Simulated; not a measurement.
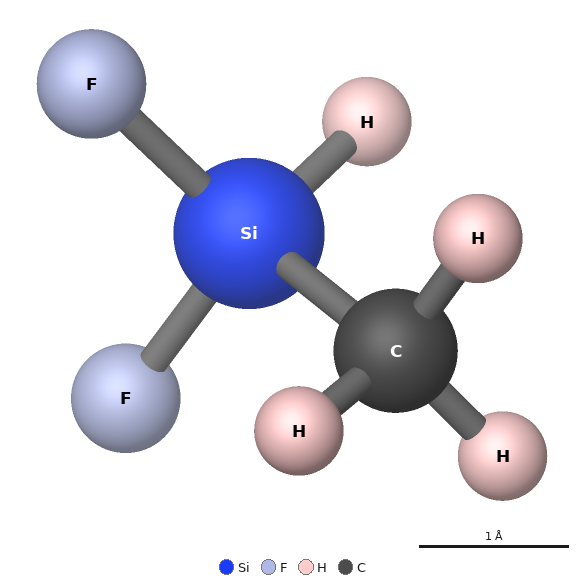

Ball-and-stick drawing of a structure.

Identify the structure.

The molecule is CH4F2Si. The point group is Cs. Coordination: 1 Si tetrahedral; 1 C tetrahedral.

More results for the same structure follow; atom numbers are the same in all pictures, views and colours differ. The geometry was computed by an optimisation with PBE0-D4/def2-TZVP.

## Thermal motion

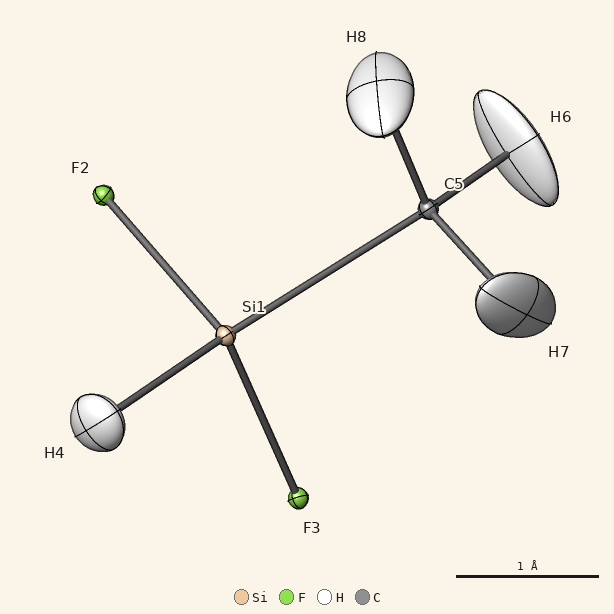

Displacement ellipsoids at the 50 % level, from the internal vibrations of the free molecule (harmonic, no overall translation or rotation; no half-axis is drawn under 0.075 Å). Vibrations computed with RKS PBE0-D4/def2-TZVP. Temperature: 200 K.

Give the displacement parameters, one line for each set of equivalent atoms.

```json
{"atom": "Si1", "U_eq (Å²)": "0.00081", "rms amplitudes (Å)": "0.026, 0.027, 0.032"}
{"atom": "F2, F3", "U_eq (Å²)": "0.0014", "rms amplitudes (Å)": "0.024, 0.038, 0.046"}
{"atom": "H4", "U_eq (Å²)": "0.0165", "rms amplitudes (Å)": "0.090, 0.141, 0.147"}
{"atom": "C5", "U_eq (Å²)": "0.0017", "rms amplitudes (Å)": "0.025, 0.045, 0.050"}
{"atom": "H6", "U_eq (Å²)": "0.0416", "rms amplitudes (Å)": "0.074, 0.157, 0.307"}
{"atom": "H7, H8", "U_eq (Å²)": "0.0405", "rms amplitudes (Å)": "0.083, 0.156, 0.300"}
```

## Dipole moment

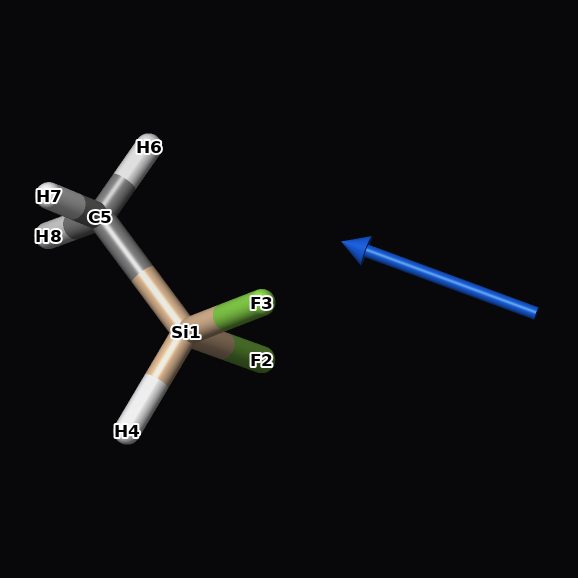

The arrow beside the molecule shows the direction of the dipole moment, from the negative to the positive end (its length means nothing). Level of theory: RKS PBE0-D4/def2-TZVP.

> Estimate the dipole moment.

2.14 D; it points from the side of F2, F3 to the side of H7, H8 (the outermost atoms at the two ends).

## Charges

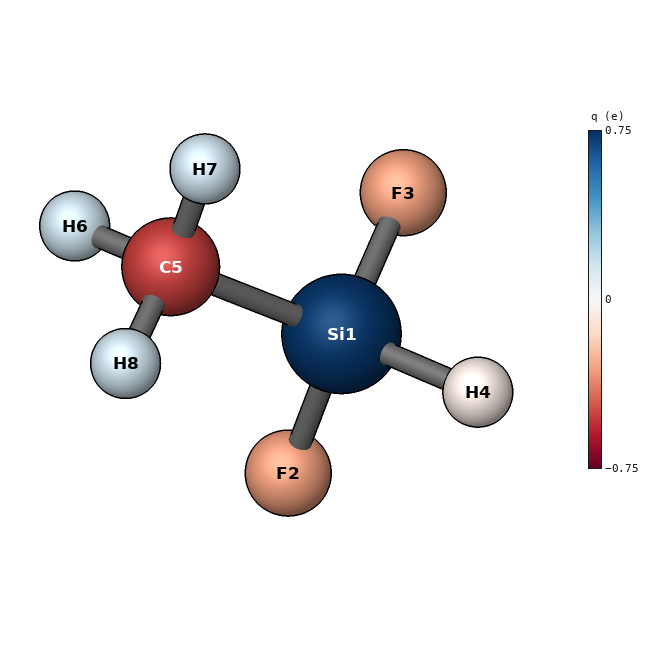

Atoms are coloured by their Mulliken charges. Properties computed with RKS PBE0-D4/def2-TZVP.

> Which atom carries the highest charge (most positive or least negative)?

Si1 (0.73 e).

> And the lowest?

C5 (−0.51 e).

Give the Mulliken charges atom by atom.

```json
{"atom": "Si1", "value (e)": "0.73"}
{"atom": "F2", "value (e)": "−0.31"}
{"atom": "F3", "value (e)": "−0.31"}
{"atom": "H4", "value (e)": "−0.05"}
{"atom": "C5", "value (e)": "−0.51"}
{"atom": "H6", "value (e)": "0.15"}
{"atom": "H7", "value (e)": "0.15"}
{"atom": "H8", "value (e)": "0.15"}
```

Mulliken values depend strongly on the basis set and can even reverse the polarity of a bond.

Wall-clock times with 8 atoms in the input: PBE0-D4/def2-TZVP relaxation, 4.8 s; PBE0-D4/def2-TZVP vibrational analysis, 38 s. They ran on 4 threads (processor not recorded). This isn't a like-for-like benchmark. The program was a development build.
